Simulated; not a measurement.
```sh
dft run in.yaml --threads 2 --pin off --events-out ev --progress --plain --max-ram 4352MiB
```

```yaml
crystal:
  periodic: [false, false, false]
  atoms:
    - {symbol: F, position_ang: [-1.545692, -0.961174, 0.015361]}
    - {symbol: C, position_ang: [-0.527332, -0.137163, -0.440644]}
    - {symbol: C, position_ang: [0.177068, 0.696635, 0.527535]}
    - {symbol: C, position_ang: [0.818933, -0.342664, 0.082914]}
    - {symbol: H, position_ang: [-0.758836, 0.156487, -1.461247]}
    - {symbol: H, position_ang: [0.139088, 1.555023, 1.177555]}
    - {symbol: H, position_ang: [1.696750, -0.967155, 0.098525]}
basis:
  gaussian: {orbitals: def2-TZVPP}
hamiltonian: {xc: {name: wB97M-V}}
```

Work out the structure from the coordinates.

It has 7 atoms: 3 carbon, 3 hydrogen and 1 fluorine (C₃H₃F). SMILES: `FC1C=C1`. Independent rings (smallest set): 1 of 3 members. Among its groups: alkene, C–F bond. The point group is Cs.

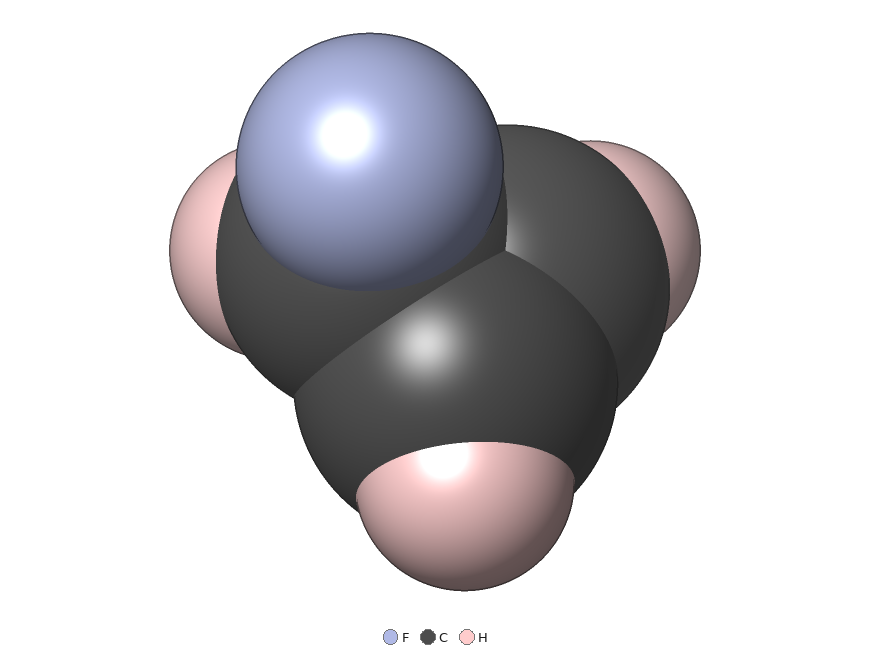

Run time: the wB97M-V/def2-TZVPP run behind this (7 atoms in its input) took 6 s of wall time on 2 threads of Arm Neoverse V1. The host was shared with other jobs. The program was a development build.
